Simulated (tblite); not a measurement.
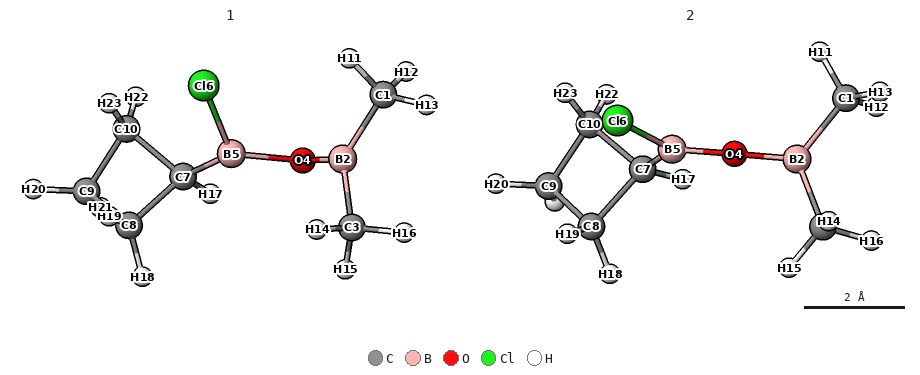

Two geometries of C6H13B2ClO, drawn at one scale. One is the start of a relaxation, the other its converged end. Style: ball-and-stick. Shown at a tilt.

Theory: GFN2-xTB geometry optimisation, gas phase (tblite). 

Question: Which one is relaxed?

Answer: Structure 2 is the relaxed one. Over 179 geometry steps the energy falls by 43.9 kcal/mol. Cl6 moves most after the best rigid fit: 1.34 Å. Largest moves by element: Cl 1.34 Å, O 1.24 Å, H 1.12 Å, B 0.64 Å, C 0.33 Å. Some distances before and after: O4–B5 1.478 → 1.299 Å, B2–O4 1.462 → 1.318 Å, B5–Cl6 1.845 → 1.765 Å, C1–H13 1.135 → 1.087 Å. Among the angles between lasting bonds that change: B2–O4–B5 111.8° → 177.7°, O4–B5–C7 115.6° → 123.6°, H20–C9–H21 116.4° → 109.0°. Among other motions, torsion angles change about C1–B2 by about 55°.

Run time: the GFN2-xTB geometry optimisation behind this (23 atoms in its input) needed 2.9 s of wall time on one thread of Arm Neoverse N1, with a peak memory of 0.18 GiB. The host was shared, so the time is rough.
